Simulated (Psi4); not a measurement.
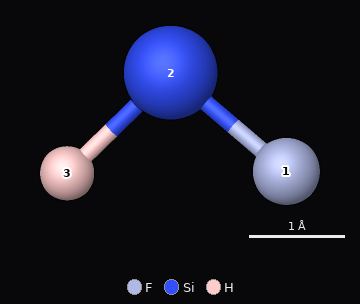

Figure 1. The structure as given in the input (ball-and-stick view, seen at a tilt; atoms are numbered from 1 in the order of the input). Bond lengths as drawn: F–Si 1.61 Å and H–Si 1.54 Å.

# Excited-state calculation of SiHF

The run: excited-state calculation of SiHF. Method and program: EOM-CCSD/cc-pVTZ, RHF (Psi4 1.11).

The geometry comes from this level: PBE0-D4/def2-TZVP.

Input (input.in)
```
memory 1600 MB

molecule {
  F     -1.090200     0.024400    -0.602300
  Si     0.186800     0.629400     0.173800
  H      0.892400    -0.718600     0.415300
  units angstrom
  symmetry c1
}

set basis cc-pVTZ
set reference rhf
set puream true
set scf_type pk
set num_frozen_docc 6
set roots_per_irrep [1]

e_tot = energy('eom-ccsd')
```

Run as:
```bash
psi4 -n 1 input.in input.out
```

Log
```
Psi4 1.11 release

   => Loading Basis Set <=

    Name: CC-PVTZ
    Role: ORBITAL
    Keyword: BASIS

         ---------------------------------------------------------
                                   SCF
                              RHF Reference
                        1 Threads,   1525 MiB Core
         ---------------------------------------------------------

  ==> Geometry <==

    Molecular point group: c1
    Full point group: Cs

    Geometry (in Angstrom), charge = 0, multiplicity = 1:

       Center              X                  Y                   Z               Mass
    ------------   -----------------  -----------------  -----------------  -----------------
         F           -0.917392321951    -0.338738130443    -0.000000000000    18.998403162730
         SI           0.575788968472     0.269122745029     0.000000000000    27.976926534650
         H            1.309933250498    -1.085251569246     0.000000000000     1.007825032230

  Running in c1 symmetry.

  Rotational constants: A =      7.46574  B =      0.55951  C =      0.52051 [cm^-1]
  Rotational constants: A = 223817.26875  B =  16773.80353  C =  15604.34832 [MHz]
  Nuclear repulsion =   48.194575348987868

  Charge       = 0
  Multiplicity = 1
  Electrons    = 24
  Nalpha       = 12
  Nbeta        = 12

  ==> Algorithm <==

  SCF Algorithm Type is PK.
  DIIS enabled.
  MOM disabled.
  Fractional occupation disabled.
  Guess Type is SAD.
  Energy threshold   = 1.00e-08
  Density threshold  = 1.00e-08
  Integral threshold = 1.00e-12

  ==> Primary Basis <==

  Basis Set: CC-PVTZ
    Blend: CC-PVTZ
    Number of shells: 28
    Number of basis functions: 78
    Number of Cartesian functions: 89
    Spherical Harmonics?: true
    Max angular momentum: 3

  ==> Integral Setup <==

  Using in-core PK algorithm.
   Calculation information:
      Number of atoms:                   3
      Number of AO shells:              28
      Number of primitives:             94
      Number of atomic orbitals:        89
      Number of basis functions:        78

      Integral cutoff                 1.00e-12
      Number of threads:                 1

  Performing in-core PK
  Using 9495642 doubles for integral storage.
  We computed 82582 shell quartets total.
  Whereas there are 82621 unique shell quartets.

  ==> DiskJK: Disk-Based J/K Matrices <==

    J tasked:                  Yes
    K tasked:                  Yes
    wK tasked:                  No
    Memory [MiB]:             1144
    Schwarz Cutoff:          1E-12

  Minimum eigenvalue in the overlap matrix is 5.1361708258E-03.
  Reciprocal condition number of the overlap matrix is 1.2430080196E-03.
    Using symmetric orthogonalization.

  ==> Pre-Iterations <==

  SCF Guess: Superposition of Atomic Densities via on-the-fly atomic UHF (no occupation information).

   -------------------------
    Irrep   Nso     Nmo
   -------------------------
     A         78      78
   -------------------------
    Total      78      78
   -------------------------

  ==> Iterations <==

                        Total Energy        Delta E     RMS |[F,P]|

   @RHF iter SAD:  -388.23542982857703   -3.88235e+02   0.00000e+00
   @RHF iter   1:  -388.97050870487681   -7.35079e-01   4.00218e-03 DIIS/ADIIS
   @RHF iter   2:  -388.99238909435866   -2.18804e-02   2.79918e-03 DIIS/ADIIS
   @RHF iter   3:  -389.00463626099537   -1.22472e-02   2.13244e-04 DIIS/ADIIS
   @RHF iter   4:  -389.00486457299075   -2.28312e-04   4.21564e-05 DIIS
   @RHF iter   5:  -389.00487864046659   -1.40675e-05   9.04250e-06 DIIS
   @RHF iter   6:  -389.00487925836558   -6.17899e-07   1.51752e-06 DIIS
   @RHF iter   7:  -389.00487927611488   -1.77493e-08   3.65081e-07 DIIS
   @RHF iter   8:  -389.00487927710031   -9.85438e-10   1.04089e-07 DIIS
   @RHF iter   9:  -389.00487927719240   -9.20863e-11   2.32576e-08 DIIS
   @RHF iter  10:  -389.00487927719792   -5.51381e-12   5.59485e-09 DIIS
  Energy and wave function converged.

  ==> Post-Iterations <==

    Orbital Energies [Eh]
    ---------------------

    Doubly Occupied:

       1A    -68.838089     2A    -26.289264     3A     -6.179594
       4A     -4.281901     5A     -4.281763     6A     -4.279871
       7A     -1.588064     8A     -0.758836     9A     -0.672582
      10A     -0.656571    11A     -0.564160    12A     -0.350606

    Virtual:

      13A      0.022033    14A      0.119020    15A      0.184592
      16A      0.274861    17A      0.339987    18A      0.345138
      19A      0.379926    20A      0.400194    21A      0.413122
      22A      0.424702    23A      0.442651    24A      0.590217
      25A      0.675100    26A      0.907763    27A      0.937520
      28A      1.015520    29A      1.065011    30A      1.083484
      31A      1.133346    32A      1.163543    33A      1.167860
      34A      1.178705    35A      1.182613    36A      1.236837
      37A      1.303017    38A      1.333291    39A      1.367946
      40A      1.440778    41A      1.468937    42A      1.606766
      43A      1.693019    44A      1.922836    45A      2.335532
      46A      2.350783    47A      2.385425    48A      2.424142
      49A      2.661838    50A      2.768676    51A      2.794613
      52A      2.961720    53A      3.142249    54A      3.532980
      55A      3.575734    56A      3.626124    57A      3.801959
      58A      3.857642    59A      4.216888    60A      4.222219
      61A      4.284463    62A      4.917761    63A      5.180971
      64A      5.213421    65A      5.664206    66A      7.387530
      67A      7.387774    68A      7.391478    69A      7.399877
      70A      7.412917    71A      7.424688    72A      7.452837
      73A      8.907497    74A      8.926850    75A      9.161491
      76A      9.201216    77A      9.313437    78A     11.586029

    Final Occupation by Irrep:
              A
    DOCC [    12 ]
    NA   [    12 ]
    NB   [    12 ]

  @RHF Final Energy:  -389.00487927719792

   => Energetics <=

    Nuclear Repulsion Energy =             48.1945753489878683
    One-Electron Energy =                -636.9163057750945427
    Two-Electron Energy =                 199.7168511489087166
    Total Energy =                       -389.0048792771979151

Computation Completed

Properties will be evaluated at   0.000000,   0.000000,   0.000000 [a0]

Properties computed using the SCF density matrix

 Multipole Moments:

 ------------------------------------------------------------------------------------
     Multipole            Electronic (a.u.)      Nuclear  (a.u.)        Total (a.u.)
 ------------------------------------------------------------------------------------

 L = 1.  Multiply by 2.5417464519 to convert [e a0] to [Debye]
 Dipole X            :         -1.6793923            2.1060013            0.4266090
 Dipole Y            :          0.7622076           -0.6919729            0.0702347
 Dipole Z            :         -0.0000000            0.0000000           -0.0000000
 Magnitude           :                                                    0.4323519

 ------------------------------------------------------------------------------------

	total time  =          2 seconds =       0.03 minutes
 MINTS: Wrapper to libmints.

   Calculation information:
      Number of threads:                 1
      Number of atoms:                   3
      Number of AO shells:              28
      Number of SO shells:              28
      Number of primitives:             94
      Number of atomic orbitals:        89
      Number of basis functions:        78

      Number of irreps:                  1
      Integral cutoff                 1.00e-12
      Number of functions per irrep: [  78 ]

 OEINTS: Overlap, kinetic, potential, dipole, and quadrupole integrals
         stored in file 35.

      Computing two-electron integrals...done
      Computed 2299877 non-zero two-electron integrals.
        Stored in file 33.

	Wfn Parameters:
	--------------------
	Wavefunction         = CCSD
	Number of irreps     = 1
	Number of MOs        = 78
	Number of active MOs = 72
	AO-Basis             = NONE
	Semicanonical        = false
	Reference            = RHF
	Print Level          = 1

	IRREP	# MOs	# FZDC	# DOCC	# SOCC	# VIRT	# FZVR
	-----	-----	------	------	------	------	------
	 A	   78	    6	    6	    0	    66	    0
	Transforming integrals...
	IWL integrals will be deleted.
	(OO|OO)...
	Presorting SO-basis two-electron integrals.
	Sorting File: SO Ints (nn|nn) nbuckets = 1
	Constructing frozen core operators
	Starting first half-transformation.
	Sorting half-transformed integrals.
	First half integral transformation complete.
	Starting second half-transformation.
	Two-electron integral transformation complete.
	(OO|OV)...
	Starting second half-transformation.
	Two-electron integral transformation complete.
	(OO|VV)...
	Starting second half-transformation.
	Two-electron integral transformation complete.
	(OV|OO)...
	Starting first half-transformation.
	Sorting half-transformed integrals.
	First half integral transformation complete.
	Starting second half-transformation.
	Two-electron integral transformation complete.
	(OV|OV)...
	Starting second half-transformation.
	Two-electron integral transformation complete.
	(OV|VV)...
	Starting second half-transformation.
	Two-electron integral transformation complete.
	(VV|OO)...
	Starting first half-transformation.
	Sorting half-transformed integrals.
	First half integral transformation complete.
	Starting second half-transformation.
	Two-electron integral transformation complete.
	(VV|OV)...
	Starting second half-transformation.
	Two-electron integral transformation complete.
	(VV|VV)...
	Starting second half-transformation.
	Two-electron integral transformation complete.
	Frozen core energy     =   -396.70946207988408

	Size of irrep 0 of <ab|cd> integrals:     18.975 (MW) /    151.798 (MB)
	Total:                                    18.975 (MW) /    151.798 (MB)

	Size of irrep 0 of <ia|bc> integrals:      1.725 (MW) /     13.800 (MB)
	Total:                                     1.725 (MW) /     13.800 (MB)

	Size of irrep 0 of tijab amplitudes:       0.157 (MW) /      1.255 (MB)
	Total:                                     0.157 (MW) /      1.255 (MB)

	Nuclear Rep. energy          =     48.19457534898787
	SCF energy                   =   -389.00487927719792
	One-electron energy          =    -71.79834702488564
	Two-electron energy          =     31.30835447858440
	Reference energy             =   -389.00487927719746

	total time  =          4 seconds =       0.07 minutes
            **************************
            *                        *
            *        CCENERGY        *
            *                        *
            **************************

    Nuclear Rep. energy (wfn)     =   48.194575348987868
    SCF energy          (wfn)     = -389.004879277197915
    Reference energy    (file100) = -389.004879277197460

    Input parameters:
    -----------------
    Wave function   =     CCSD
    Reference wfn   =     RHF
    Brueckner       =     No
    Memory (Mbytes) =     1600.0
    Maxiter         =     50
    R_Convergence   =     1.0e-07
    E_Convergence   =     1.0e-06
    Restart         =     Yes
    DIIS            =     Yes
    AO Basis        =     NONE
    ABCD            =     NEW
    Cache Level     =     2
    Cache Type      =     LOW
    Print Level     =     1
    Num. of threads =     1
    # Amps to Print =     10
    Print MP2 Amps? =     No
    Analyze T2 Amps =     No
    Print Pair Ener =     No
    Local CC        =     No
    SCS-MP2         =     False
    SCSN-MP2        =     False
    SCS-CCSD        =     False

MP2 correlation energy -0.3540832042486520
                Solving CC Amplitude Equations
                ------------------------------
  Iter             Energy              RMS        T1Diag      D1Diag    New D1Diag    D2Diag
  ----     ---------------------    ---------   ----------  ----------  ----------   --------
     0        -0.354083204248652    0.000e+00    0.000000    0.000000    0.000000    0.148073
     1        -0.358661907369465    6.865e-02    0.011510    0.028015    0.028015    0.186275
     2        -0.369333672392342    2.834e-02    0.011234    0.025795    0.025795    0.203878
     3        -0.372248778095509    1.492e-02    0.014188    0.033862    0.033862    0.217129
     4        -0.371767188582310    3.999e-03    0.014658    0.035008    0.035008    0.220168
     5        -0.371822453313720    1.678e-03    0.014861    0.035716    0.035716    0.221387
     6        -0.371859618769512    5.471e-04    0.014903    0.035839    0.035839    0.221612
     7        -0.371841294883618    2.193e-04    0.014901    0.035834    0.035834    0.221620
     8        -0.371841510868415    7.415e-05    0.014900    0.035824    0.035824    0.221628
     9        -0.371844982004023    2.713e-05    0.014900    0.035819    0.035819    0.221634
    10        -0.371843446541187    9.804e-06    0.014899    0.035816    0.035816    0.221634
    11        -0.371843756714716    3.810e-06    0.014899    0.035813    0.035813    0.221635
    12        -0.371843577016726    1.182e-06    0.014899    0.035813    0.035813    0.221635
    13        -0.371843555669403    5.222e-07    0.014899    0.035813    0.035813    0.221635
    14        -0.371843567976311    1.748e-07    0.014899    0.035813    0.035813    0.221635
    15        -0.371843571004061    8.224e-08    0.014899    0.035813    0.035813    0.221635

    Iterations converged.

    Largest TIA Amplitudes:
              3   0        -0.0322800086
              5   2        -0.0138581705
              3   9        -0.0128617606
              2   8         0.0124889801
              1   2        -0.0108912960
              4   2        -0.0094158374
              2   2         0.0092768508
              5   5         0.0082236995
              2   1        -0.0079413429
              1   1        -0.0078510994

    Largest TIjAb Amplitudes:
      5   5   0   0        -0.0916498282
      5   5   1   1        -0.0514743073
      5   5   0   4        -0.0405885580
      5   5   4   0        -0.0405885580
      4   5   0   0        -0.0384943909
      5   4   0   0        -0.0384943909
      5   5   2   2        -0.0376631066
      5   5   5   5        -0.0356625807
      4   4   0   0        -0.0353917034
      5   5   0   6        -0.0333432686

    SCF energy       (wfn)                    = -389.004879277197915
    Reference energy (file100)                = -389.004879277197460

    Opposite-spin MP2 correlation energy      =   -0.271862454432605
    Same-spin MP2 correlation energy          =   -0.082220749816047
    Singles MP2 correlation energy            =   -0.000000000000000
    MP2 correlation energy                    =   -0.354083204248652
      * MP2 total energy                      = -389.358962481446099

    Opposite-spin CCSD correlation energy     =   -0.297637951582932
    Same-spin CCSD correlation energy         =   -0.074205619421129
    Singles CCSD correlation energy           =    0.000000000000000
    CCSD correlation energy                   =   -0.371843571004061
      * CCSD total energy                     = -389.376722848201496

			**************************
			*                        *
			*         CCHBAR         *
			*                        *
			**************************

	**********************************************************
	*  CCEOM: An Equation of Motion Coupled Cluster Program  *
	**********************************************************

	Nuclear Rep. energy (wfn)     =   48.194575348987868
	SCF energy          (wfn)     = -389.004879277197915
	Reference energy    (file100) = -389.004879277197460
	CCSD energy         (file100) =   -0.371843571004061

	Input parameters:
	-----------------
	Reference wfn   =     RHF
	Reference EOM wfn=     RHF
	Memory (Mbytes) =  1600.0
	ABCD            =     NEW
	Cache Level     =    2
	Cache Type      =     LRU
	Num. of threads =     1
	Local CC        =     No

	CCEOM parameters:
	-----------------
	States sought per irrep     = A 1,
	Max. number of iterations   =    80
	Vectors stored per root     =    12
	Print HbarSS iterations?    =     0
	Excitation range for HBarSS =     2
	Eigenvalue tolerance        = 1.0e-06
	Eigenvalue toleranceSS      = 1.0e-06
	Residual vector tolerance   = 1.0e-06
	Residual vector toleranceSS = 1.0e-06
	Complex tolerance           = 1.0e-12
	Root for properties         =     1
	Sym of state for properties =      A
	Guess vectors taken from    = SINGLES
	Restart EOM CC3             = NO
	Collapse with last vector   = YES

Fae   dot Fae   total 1261.5604343230
Fmi   dot Fmi   total    5.0578993876
Fme   dot Fme   total    0.0002199952
WMBIJ dot WMBIJ total    0.0000000000
Wmbij dot Wmbij total    0.0000000000
WMbIj dot WMbIj total    1.0910025901
WmBiJ dot WmBiJ total    0.0000000000
Symmetry of ground state: A
Symmetry of excited state: A
Symmetry of right eigenvector: A
Seeking states with multiplicity of 1
Obtaining initial guess from singles-singles block of Hbar...Done.

Iter=1    L=1     Root    EOM Energy     Delta E   Res. Norm    Conv?
                     1   0.1921837237   1.92e-01    3.50e-01      N
Iter=2    L=2     Root    EOM Energy     Delta E   Res. Norm    Conv?
                     1   0.1226912792  -6.95e-02    9.79e-02      N
Iter=3    L=3     Root    EOM Energy     Delta E   Res. Norm    Conv?
                     1   0.1176343842  -5.06e-03    4.09e-02      N
Iter=4    L=4     Root    EOM Energy     Delta E   Res. Norm    Conv?
                     1   0.1165814374  -1.05e-03    1.58e-02      N
Iter=5    L=5     Root    EOM Energy     Delta E   Res. Norm    Conv?
                     1   0.1164206641  -1.61e-04    8.93e-03      N
Iter=6    L=6     Root    EOM Energy     Delta E   Res. Norm    Conv?
                     1   0.1164049342  -1.57e-05    4.16e-03      N
Iter=7    L=7     Root    EOM Energy     Delta E   Res. Norm    Conv?
                     1   0.1163715600  -3.34e-05    1.54e-03      N
Iter=8    L=8     Root    EOM Energy     Delta E   Res. Norm    Conv?
                     1   0.1163688083  -2.75e-06    4.87e-04      N
Iter=9    L=9     Root    EOM Energy     Delta E   Res. Norm    Conv?
                     1   0.1163693599   5.52e-07    2.20e-04      N
Iter=10   L=10    Root    EOM Energy     Delta E   Res. Norm    Conv?
                     1   0.1163691961  -1.64e-07    9.61e-05      N
Iter=11   L=11    Root    EOM Energy     Delta E   Res. Norm    Conv?
                     1   0.1163692371   4.10e-08    4.41e-05      N
Iter=12   L=12    Root    EOM Energy     Delta E   Res. Norm    Conv?
                     1   0.1163692369  -1.84e-10    1.87e-05      N
Iter=13   L=2     Root    EOM Energy     Delta E   Res. Norm    Conv?
                     1   0.1163692369  -5.41e-16    1.87e-05      N
Iter=14   L=3     Root    EOM Energy     Delta E   Res. Norm    Conv?
                     1   0.1163692084  -2.86e-08    7.53e-06      N
Iter=15   L=4     Root    EOM Energy     Delta E   Res. Norm    Conv?
                     1   0.1163692152   6.81e-09    2.54e-06      N
Iter=16   L=5     Root    EOM Energy     Delta E   Res. Norm    Conv?
                     1   0.1163692173   2.13e-09    8.62e-07      Y
Collapsing to only 1 vector(s).

Procedure converged for 1 root(s).
Energy written to CC_INFO:Etot -389.2603536309
States per irrep written to CC_INFO.
EOM CCSD R0 for root 0 =   0.00000000000

Final Energetic Summary for Converged Roots of Irrep A
                     Excitation Energy              Total Energy
                (eV)     (cm^-1)     (au)             (au)
EOM State 1      3.167    25540.1   0.1163692173  -389.260353630907

Largest components of excited wave function #1:
 RIA (libdpd indices) : (cscf notation)
         5 >   0      :       12a >    13a :   -0.6647675044
         5 >   6      :       12a >    19a :   -0.0922867161
         4 >   0      :       11a >    13a :    0.0837719835
         5 >   4      :       12a >    17a :    0.0689108184
         1 >   0      :        8a >    13a :    0.0316420298
 RIjAb (libdpd indices)     : (cscf notation)
        4   5 >   0   2     :    11a    12a >    13a    15a :   -0.0512513041
        5   4 >   2   0     :    12a    11a >    15a    13a :   -0.0512513041
        5   5 >   0   2     :    12a    12a >    13a    15a :   -0.0378829483
        5   5 >   2   0     :    12a    12a >    15a    13a :   -0.0378829483
        5   5 >   0   7     :    12a    12a >    13a    20a :    0.0328704188

	Putting into environment energy for root of R irrep 1 and root 1.
	Putting into environment CURRENT ENERGY:             -389.2603536309

	Total # of sigma evaluations: 15

    Psi4 run time: 0:00:19.95
```

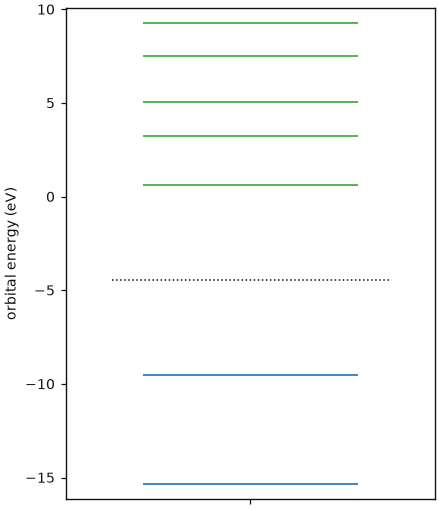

Figure 2. Orbital energies near the frontier (SCF reference); the dotted line parts filled from empty levels, and levels within 0.02 eV of each other stand side by side. Highest filled −9.54 eV, lowest empty 0.60 eV, 10.14 eV apart.

Summary

| quantity | value |
| --- | --- |
| outcome | converged |
| total energy | −389.376723 hartree |
| SCF energy | −389.004879 hartree |
| MP2 energy | −389.358962 hartree |
| CCSD energy | −389.376723 hartree |
| basis functions | 78 |
| T1 diagnostic | 0.015 |
| HOMO of the SCF reference | −9.54 eV |
| LUMO of the SCF reference | 0.60 eV |
| hardware | 1 thread of AMD EPYC (Zen 3), 24 GiB of memory available, shared host |
| wall time | 21 s |
| peak memory | 0.5 GiB |
